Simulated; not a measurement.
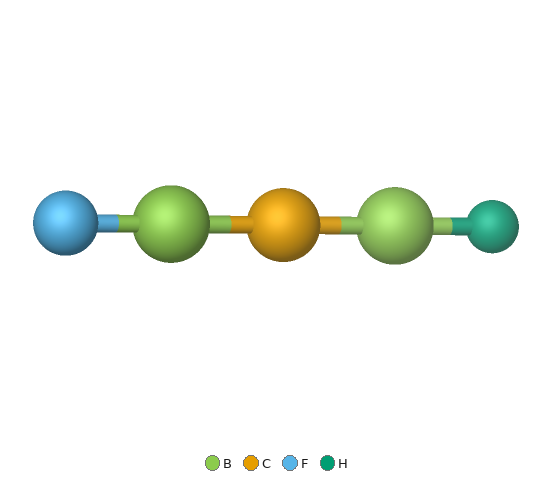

The geometry was computed by an optimisation with PBE-D4/def2-SVP. No frequency run is at hand to confirm it as a minimum. Level of theory: RKS PBE-D4/def2-SVP.

What does the calculation give?

The species is CHB₂F.
- dipole moment: 0.30 D

Run time: the run behind this (5 atoms in its input) took 3.6 s on 2 threads of Arm Neoverse V1. The host was shared with other jobs. The program was a development build.
